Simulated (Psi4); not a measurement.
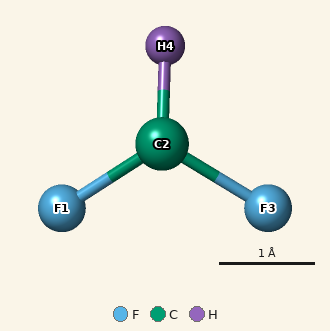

Figure 1. The input geometry (ball-and-stick view, seen on its broad side; atoms are numbered from 1 in the order of the input).

Single-point calculation, with input and output: CHF2

- system: CHF2, multiplicity 2, SMILES F[CH]F
- method: MP2/cc-pVTZ, UHF (Psi4 1.11)

The geometry comes from this level: PBE0-D4/def2-TZVP.

The input (chf2.json)
```
{
 "schema_name": "qcschema_input",
 "schema_version": 1,
 "molecule": {
  "schema_name": "qcschema_molecule",
  "schema_version": 2,
  "symbols": ["F", "C", "F", "H"],
  "geometry": [-2.2831671, 0.50002153, -0.26777419, 0.07294343, 0.11980864, 0.46184906, 0.81844038, -2.20493244, -0.05593589, 1.39178329, 1.5849133, -0.13813898],
  "molecular_charge": 0,
  "molecular_multiplicity": 2,
  "fix_symmetry": "c1"
 },
 "driver": "energy",
 "model": {
  "method": "mp2",
  "basis": "cc-pVTZ"
 },
 "keywords": {
  "reference": "uhf",
  "puream": true,
  "e_convergence": 1e-09,
  "d_convergence": 1e-08,
  "scf_type": "pk",
  "num_frozen_docc": 3,
  "mp2_type": "conv",
  "maxiter": 200
 }
}
```

Launch command:
```bash
psi4 --qcschema chf2.json -n 1 --memory 1600MB
```

Output
```
Psi4 1.11 release

   => Loading Basis Set <=

    Name: CC-PVTZ
    Role: ORBITAL
    Keyword: BASIS

         ---------------------------------------------------------
                                   SCF
                              UHF Reference
                        1 Threads,   1525 MiB Core
         ---------------------------------------------------------

  ==> Geometry <==

    Molecular point group: c1
    Full point group: C1

    Geometry (in Bohr), charge = 0, multiplicity = 2:

       Center              X                  Y                   Z               Mass
    ------------   -----------------  -----------------  -----------------  -----------------
         F           -1.782242519808     1.075568594367    -0.253128347264    18.998403162730
         C            0.573868010192     0.695355704367     0.476494902736    12.000000000000
         F            1.319364960192    -1.629385375633    -0.041290047264    18.998403162730
         H            1.892707870192     2.160460364367    -0.123493137264     1.007825032230

  Running in c1 symmetry.

  Rotational constants: A =      2.26478  B =      0.36994  C =      0.32283 [cm^-1]
  Rotational constants: A =  67896.54123  B =  11090.50307  C =   9678.14721 [MHz]
  Nuclear repulsion =   70.538268483602025

  Charge       = 0
  Multiplicity = 2
  Electrons    = 25
  Nalpha       = 13
  Nbeta        = 12

  ==> Algorithm <==

  SCF Algorithm Type is PK.
  DIIS enabled.
  MOM disabled.
  Fractional occupation disabled.
  Guess Type is SAD.
  Energy threshold   = 1.00e-09
  Density threshold  = 1.00e-08
  Integral threshold = 1.00e-12

  ==> Primary Basis <==

  Basis Set: CC-PVTZ
    Blend: CC-PVTZ
    Number of shells: 36
    Number of basis functions: 104
    Number of Cartesian functions: 120
    Spherical Harmonics?: true
    Max angular momentum: 3

  ==> Integral Setup <==

  Using in-core PK algorithm.
   Calculation information:
      Number of atoms:                   4
      Number of AO shells:              36
      Number of primitives:             86
      Number of atomic orbitals:       120
      Number of basis functions:       104

      Integral cutoff                 1.00e-12
      Number of threads:                 1

  Performing in-core PK
  Using 29817060 doubles for integral storage.
  We computed 221202 shell quartets total.
  Whereas there are 222111 unique shell quartets.

  ==> DiskJK: Disk-Based J/K Matrices <==

    J tasked:                  Yes
    K tasked:                  Yes
    wK tasked:                  No
    Memory [MiB]:             1144
    Schwarz Cutoff:          1E-12

  Minimum eigenvalue in the overlap matrix is 2.1790562596E-03.
  Reciprocal condition number of the overlap matrix is 4.4606049041E-04.
    Using symmetric orthogonalization.

  ==> Pre-Iterations <==

  SCF Guess: Superposition of Atomic Densities via on-the-fly atomic UHF (no occupation information).

   -------------------------
    Irrep   Nso     Nmo
   -------------------------
     A        104     104
   -------------------------
    Total     104     104
   -------------------------

  ==> Iterations <==

                        Total Energy        Delta E     RMS |[F,P]|

   @UHF iter SAD:  -236.71690654767701   -2.36717e+02   0.00000e+00
   @UHF iter   1:  -237.31054677118630   -5.93640e-01   3.25991e-03 DIIS/ADIIS
   @UHF iter   2:  -237.34812121252276   -3.75744e-02   1.80221e-03 DIIS/ADIIS
   @UHF iter   3:  -237.35896139128113   -1.08402e-02   3.99597e-04 DIIS/ADIIS
   @UHF iter   4:  -237.36047201925012   -1.51063e-03   1.22666e-04 DIIS/ADIIS
   @UHF iter   5:  -237.36068945484499   -2.17436e-04   5.45810e-05 DIIS
   @UHF iter   6:  -237.36074724552373   -5.77907e-05   1.90165e-05 DIIS
   @UHF iter   7:  -237.36075392733403   -6.68181e-06   5.43177e-06 DIIS
   @UHF iter   8:  -237.36075439558519   -4.68251e-07   1.87171e-06 DIIS
   @UHF iter   9:  -237.36075445567229   -6.00871e-08   6.38471e-07 DIIS
   @UHF iter  10:  -237.36075446328155   -7.60926e-09   1.86116e-07 DIIS
   @UHF iter  11:  -237.36075446394227   -6.60719e-10   4.98201e-08 DIIS
   @UHF iter  12:  -237.36075446398331   -4.10409e-11   1.85519e-08 DIIS
   @UHF iter  13:  -237.36075446398746   -4.14957e-12   8.33232e-09 DIIS
  Energy and wave function converged.

  ==> Post-Iterations <==

   @Spin Contamination Metric:   6.120229558E-03
   @S^2 Expected:                7.500000000E-01
   @S^2 Observed:                7.561202296E-01
   @S   Expected:                5.000000000E-01
   @S   Observed:                5.000000000E-01

    Orbital Energies [Eh]
    ---------------------

    Alpha Occupied:

       1A    -26.335451     2A    -26.335433     3A    -11.415855
       4A     -1.697140     5A     -1.633772     6A     -0.973718
       7A     -0.804459     8A     -0.787643     9A     -0.779909
      10A     -0.700226    11A     -0.655893    12A     -0.625245
      13A     -0.424775

    Alpha Virtual:

      14A      0.161385    15A      0.264724    16A      0.287280
      17A      0.386758    18A      0.486496    19A      0.535642
      20A      0.551777    21A      0.585740    22A      0.765196
      23A      0.771636    24A      0.853660    25A      0.886694
      26A      0.975193    27A      0.997286    28A      1.047654
      29A      1.100440    30A      1.102262    31A      1.229715
      32A      1.277583    33A      1.280841    34A      1.382124
      35A      1.586786    36A      1.774007    37A      1.884611
      38A      2.095262    39A      2.202222    40A      2.228449
      41A      2.282664    42A      2.304205    43A      2.352076
      44A      2.442192    45A      2.576273    46A      2.618847
      47A      2.677112    48A      2.705996    49A      2.779787
      50A      2.820108    51A      3.076377    52A      3.162093
      53A      3.211343    54A      3.223375    55A      3.430754
      56A      3.455121    57A      3.500125    58A      3.578955
      59A      3.633636    60A      3.719834    61A      3.773414
      62A      3.783381    63A      3.809328    64A      4.080859
      65A      4.091350    66A      4.192593    67A      4.328763
      68A      4.983588    69A      5.062297    70A      5.095969
      71A      5.189327    72A      5.253884    73A      5.287907
      74A      5.423002    75A      5.432335    76A      6.351241
      77A      6.494090    78A      7.355121    79A      7.356736
      80A      7.362103    81A      7.366822    82A      7.391164
      83A      7.419583    84A      7.473478    85A      7.573756
      86A      7.596698    87A      7.785956    88A      7.808234
      89A      7.847871    90A      7.954568    91A      8.132778
      92A      8.881220    93A      8.914424    94A      8.930581
      95A      8.954848    96A      9.315025    97A      9.337307
      98A      9.371193    99A      9.422160   100A      9.545871
     101A      9.649345   102A     11.208863   103A     11.683102
     104A     12.017609

    Beta Occupied:

       1A    -26.330548     2A    -26.330525     3A    -11.387852
       4A     -1.680929     5A     -1.621475     6A     -0.923322
       7A     -0.788012     8A     -0.777830     9A     -0.714017
      10A     -0.660709    11A     -0.650441    12A     -0.608127

    Beta Virtual:

      13A      0.125907    14A      0.169472    15A      0.277657
      16A      0.304544    17A      0.470308    18A      0.512229
      19A      0.575802    20A      0.577714    21A      0.611767
      22A      0.777998    23A      0.786306    24A      0.890077
      25A      0.894716    26A      0.993634    27A      1.007396
      28A      1.066616    29A      1.104972    30A      1.118432
      31A      1.247810    32A      1.286506    33A      1.289889
      34A      1.394391    35A      1.598711    36A      1.778310
      37A      1.891725    38A      2.120885    39A      2.208369
      40A      2.290153    41A      2.305808    42A      2.328941
      43A      2.356319    44A      2.452302    45A      2.607115
      46A      2.632618    47A      2.696146    48A      2.721003
      49A      2.810171    50A      2.836088    51A      3.096966
      52A      3.199105    53A      3.258904    54A      3.262004
      55A      3.457895    56A      3.472512    57A      3.510311
      58A      3.608643    59A      3.653761    60A      3.733751
      61A      3.782959    62A      3.795744    63A      3.831203
      64A      4.093697    65A      4.103316    66A      4.199430
      67A      4.332545    68A      4.993671    69A      5.077364
      70A      5.100532    71A      5.195679    72A      5.267718
      73A      5.304621    74A      5.431197    75A      5.436523
      76A      6.356357    77A      6.497815    78A      7.359451
      79A      7.361115    80A      7.366664    81A      7.371645
      82A      7.395306    83A      7.422167    84A      7.476517
      85A      7.576416    86A      7.601042    87A      7.792276
      88A      7.814173    89A      7.849841    90A      7.957684
      91A      8.135964    92A      8.891708    93A      8.924487
      94A      8.941662    95A      8.966157    96A      9.320367
      97A      9.343244    98A      9.380277    99A      9.427706
     100A      9.547156   101A      9.652674   102A     11.223755
     103A     11.689416   104A     12.026570

    Final Occupation by Irrep:
              A
    DOCC [    12 ]
    SOCC [     1 ]
    NA   [    13 ]
    NB   [    12 ]

  @UHF Final Energy:  -237.36075446398746

   => Energetics <=

    Nuclear Repulsion Energy =             70.5382684836020246
    One-Electron Energy =                -470.1547394944224152
    Two-Electron Energy =                 162.2557165468329572
    Total Energy =                       -237.3607544639874618

  UHF NO Occupations:
  HONO-2 :   11  A 1.9994119
  HONO-1 :   12  A 1.9983233
  HONO-0 :   13  A 1.0000000
  LUNO+0 :   14  A 0.0016767
  LUNO+1 :   15  A 0.0005881
  LUNO+2 :   16  A 0.0004124
  LUNO+3 :   17  A 0.0002338

Computation Completed

Properties will be evaluated at   0.000000,   0.000000,   0.000000 [a0]

Properties computed using the SCF density matrix

 Multipole Moments:

 ------------------------------------------------------------------------------------
     Multipole            Electronic (a.u.)      Nuclear  (a.u.)        Total (a.u.)
 ------------------------------------------------------------------------------------

 L = 1.  Multiply by 2.5417464519 to convert [e a0] to [Debye]
 Dipole X            :         -0.7516908            1.1700179            0.4183271
 Dipole Y            :         -0.8656069            1.3482436            0.4826367
 Dipole Z            :         -0.0482868            0.0857107            0.0374239
 Magnitude           :                                                    0.6397940

 ------------------------------------------------------------------------------------

	total time  =          3 seconds =       0.05 minutes
 MINTS: Wrapper to libmints.

   Calculation information:
      Number of threads:                 1
      Number of atoms:                   4
      Number of AO shells:              36
      Number of SO shells:              36
      Number of primitives:             86
      Number of atomic orbitals:       120
      Number of basis functions:       104

      Number of irreps:                  1
      Integral cutoff                 1.00e-12
      Number of functions per irrep: [ 104 ]

 OEINTS: Overlap, kinetic, potential, dipole, and quadrupole integrals
         stored in file 35.

      Computing two-electron integrals...done
      Computed 14335428 non-zero two-electron integrals.
        Stored in file 33.

  Module OCC Options:
  ----------------------------------------------------------------------------
  ACTIVE                        => (empty)
  BASIS_RELATIVISTIC            => (empty)
  BENCH                         => (empty)
  CACHELEVEL                    => (empty)
  CCL_ENERGY                    => (empty)
  CC_MAXITER                    => (empty)
  CC_TYPE                       => (empty)
  CEPA_OS_SCALE                 => (empty)
  CEPA_SOS_SCALE                => (empty)
  CEPA_SS_SCALE                 => (empty)
  CEPA_TYPE                     => (empty)
  CI_TYPE                       => (empty)
  CUBEPROP_BASIS_FUNCTIONS      => (empty)
  CUBEPROP_FILEPATH             => (empty)
  CUBEPROP_ISOCONTOUR_THRESHOLD => (empty)
  CUBEPROP_ORBITALS             => (empty)
  CUBEPROP_TASKS                => (empty)
  CUBIC_BASIS_TOLERANCE         => (empty)
  CUBIC_BLOCK_MAX_POINTS        => (empty)
  CUBIC_GRID_OVERAGE            => (empty)
  CUBIC_GRID_SPACING            => (empty)
  CUTOFF                        => (empty)
  DDX                           => (empty)
  DEBUG                         => (empty)
  DERTYPE                       => (empty)
  DF_BASIS_CC                   => (empty)
  DIE_IF_NOT_CONVERGED          => (empty)
  DIIS_MAX_VECS                 => (empty)
  DIIS_MIN_VECS                 => (empty)
  DKH_ORDER                     => (empty)
  DOCC                          => (empty)
  DO_DIIS                       => (empty)
  DO_LEVEL_SHIFT                => (empty)
  DO_SCS                        => (empty)
  DO_SOS                        => (empty)
  E3_SCALE                      => (empty)
  EA_POLES                      => (empty)
  EKT_EA                        => (empty)
  EKT_IP                        => (empty)
  EP_EA_POLES                   => (empty)
  EP_IP_POLES                   => (empty)
  EP_MAXITER                    => (empty)
  EXTERNAL_POTENTIAL_SYMMETRY   => (empty)
  E_CONVERGENCE                 => 1e-09           !
  FREEZE_CORE                   => (empty)
  FREEZE_CORE_POLICY            => (empty)
  FROZEN_DOCC                   => (empty)
  FROZEN_UOCC                   => (empty)
  INTEGRAL_PACKAGE              => (empty)
  IP_POLES                      => (empty)
  LEVEL_SHIFT                   => (empty)
  LITERAL_CFOUR                 => (empty)
  LS_THC_BASIS_TOLERANCE        => (empty)
  LS_THC_DF                     => (empty)
  LS_THC_PRUNING_SCHEME         => (empty)
  LS_THC_RADIAL_POINTS          => (empty)
  LS_THC_SPHERICAL_POINTS       => (empty)
  LS_THC_S_EPSILON              => (empty)
  LS_THC_WEIGHTS_TOLERANCE      => (empty)
  MAT_NUM_COLUMN_PRINT          => (empty)
  MAX_MOGRAD_CONVERGENCE        => (empty)
  MAX_RADIAL_MOMENT             => (empty)
  MBIS_D_CONVERGENCE            => (empty)
  MBIS_MAXITER                  => (empty)
  MBIS_PRUNING_SCHEME           => (empty)
  MBIS_RADIAL_POINTS            => (empty)
  MBIS_SPHERICAL_POINTS         => (empty)
  MOGRAD_DAMPING                => (empty)
  MOLDEN_WITH_VIRTUAL           => (empty)
  MO_MAXITER                    => (empty)
  MO_READ                       => (empty)
  MO_STEP_MAX                   => (empty)
  MO_WRITE                      => (empty)
  MP2_OS_SCALE                  => (empty)
  MP2_SOS_SCALE                 => (empty)
  MP2_SOS_SCALE2                => (empty)
  MP2_SS_SCALE                  => (empty)
  MP2_TYPE                      => CONV            !
  MP_TYPE                       => (empty)
  NAT_ORBS                      => (empty)
  NUM_FROZEN_DOCC               => 3               !
  NUM_FROZEN_UOCC               => (empty)
  NUM_GPUS                      => (empty)
  OCC_ORBS_PRINT                => (empty)
  OEPROP                        => (empty)
  OPT_METHOD                    => (empty)
  ORBITAL_OPTIMIZER_PACKAGE     => (empty)
  ORB_OPT                       => FALSE           !
  ORB_RESP_SOLVER               => (empty)
  ORTH_TYPE                     => (empty)
  OS_SCALE                      => (empty)
  PARENT_SYMMETRY               => (empty)
  PCG_BETA_TYPE                 => (empty)
  PCG_CONVERGENCE               => (empty)
  PCG_MAXITER                   => (empty)
  PCM                           => (empty)
  PE                            => (empty)
  PRINT                         => (empty)
  PRINT_NOONS                   => (empty)
  PROPERTIES                    => (empty)
  PROPERTIES_ORIGIN             => (empty)
  PUREAM                        => TRUE            !
  QC_MODULE                     => (empty)
  RAS1                          => (empty)
  RAS2                          => (empty)
  RAS3                          => (empty)
  RAS4                          => (empty)
  RELATIVISTIC                  => (empty)
  RELAXED                       => (empty)
  REMP_A                        => (empty)
  RESTRICTED_DOCC               => (empty)
  RESTRICTED_UOCC               => (empty)
  RMS_MOGRAD_CONVERGENCE        => (empty)
  R_CONVERGENCE                 => (empty)
  SCF_TYPE                      => PK              !
  SCREENING                     => (empty)
  SCS_TYPE                      => (empty)
  SOCC                          => (empty)
  SOS_TYPE                      => (empty)
  SPIN_SCALE_TYPE               => NONE            !
  SS_SCALE                      => (empty)
  SYMMETRIZE                    => (empty)
  TPDM_ABCD_TYPE                => (empty)
  WFN                           => (empty)
  WFN_TYPE                      => OMP2            !
  WRITER_FILE_LABEL             => (empty)
  ZORA_BASIS_TOLERANCE          => (empty)
  ZORA_NR_DEBUG                 => (empty)
  ZORA_PRUNING_SCHEME           => (empty)
  ZORA_RADIAL_POINTS            => (empty)
  ZORA_SPHERICAL_POINTS         => (empty)

 ==============================================================================
 ==============================================================================
 ==============================================================================

                             MP2

 ==============================================================================
 ==============================================================================
 ==============================================================================

	MO spaces per irreps...

	IRREP   FC   AOCC  BOCC  AVIR    BVIR  FV
	==========================================
	   A     3    10     9    91     92     0
	==========================================

	Computing MP2 energy using SCF MOs (Canonical MP2)...
	==============================================================================
	Nuclear Repulsion Energy (a.u.)    :    70.53826848360202
	SCF Energy (a.u.)                  :  -237.36075446398746
	REF Energy (a.u.)                  :  -237.36075446398746
	Alpha-Alpha Contribution (a.u.)    :    -0.08672580716846
	Alpha-Beta Contribution (a.u.)     :    -0.47127306176444
	Beta-Beta Contribution (a.u.)      :    -0.07961873799190
	Scaled_SS Correlation Energy (a.u.):    -0.05544818172012
	Scaled_OS Correlation Energy (a.u.):    -0.56552767411733
	SCS-MP2 Total Energy (a.u.)        :  -237.98173031982492
	SOS-MP2 Total Energy (a.u.)        :  -237.92628213810480
	SCSN-MP2 Total Energy (a.u.)       :  -237.65352086346971
	SCS-MP2-VDW Total Energy (a.u.)    :  -238.04715625562613
	SOS-PI-MP2 Total Energy (a.u.)     :  -238.02053675045769
	MP2 Correlation Energy (a.u.)      :    -0.63761760692480
	MP2 Total Energy (a.u.)            :  -237.99837207091227
	==============================================================================

	total time  =          5 seconds =       0.08 minutes

    Psi4 run time: 0:00:09.99
```

Summary

- outcome: converged
- total energy: −237.998372 hartree
- SCF energy: −237.360754 hartree
- MP2 energy: −237.998372 hartree
- correlation energy: −0.637618 hartree
- basis functions: 104
- ⟨S²⟩: 0.756
- hardware: 1 thread of AMD EPYC (Zen 3), 24 GiB of memory available, shared host
- wall time: 11 s
- peak memory: 0.68 GiB
